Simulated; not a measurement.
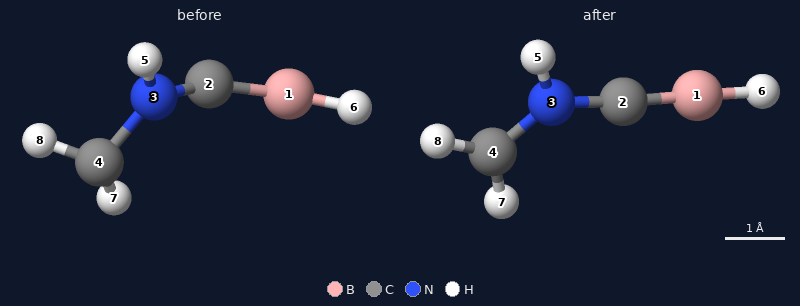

The structure of C2H4BN before (left) and after (right) a relaxation, at one scale.

Style: ball-and-stick. Shown from a free direction.



Level of theory: RKS PBE-D4/def2-SVP.

Input file:
```yaml
crystal:
  periodic: [false, false, false]
  atoms:
    - {symbol: B, position_ang: [2.719736, -0.586398, -0.022983]}
    - {symbol: C, position_ang: [1.352311, -0.371982, -0.496398]}
    - {symbol: N, position_ang: [0.236387, 0.235552, -0.507992]}
    - {symbol: C, position_ang: [-0.887878, -0.018889, 0.388026]}
    - {symbol: H, position_ang: [0.065784, 0.980542, -1.185055]}
    - {symbol: H, position_ang: [3.728047, -0.280582, 0.437762]}
    - {symbol: H, position_ang: [-0.605180, -0.824809, 1.060353]}
    - {symbol: H, position_ang: [-1.768918, -0.299998, -0.193565]}
basis:
  gaussian: {orbitals: def2-SVP}
hamiltonian: {xc: pbe, dispersion: d4}
relax: {f_tol: 0.03, max_steps: 250}
```

Launched with:
```bash
dft run in.yaml --threads 2 --pin off --events-out ev --progress --plain --max-ram 4352MiB
```

Summarise the run.

Answer. The atom that moves furthest after the best rigid fit is C2 (0.44 Å). By element the largest moves are C 0.44 Å, H 0.39 Å, B 0.30 Å, N 0.14 Å. Near-neighbour distances that change, for instance: N3–C4 1.460 → 1.331 Å, B1–C2 1.463 → 1.349 Å, C2–N3 1.271 → 1.330 Å, B1–H6 1.150 → 1.193 Å. Bond angles that change, for instance: C2–B1–H6 155.5° → 178.6°, B1–C2–N3 153.4° → 175.2°, H7–C4–H8 110.4° → 123.1°. After 8 geometry steps the energy has fallen by 152.7 kJ/mol. Largest force component: 7.1 eV/Å at the start, 0.008 eV/Å at the end.

Cost: the run behind this (8 atoms in its input) took 12 s of wall time on 2 threads of Intel Xeon Platinum 8175M. The host was shared, so the time is rough. The program was a development build.
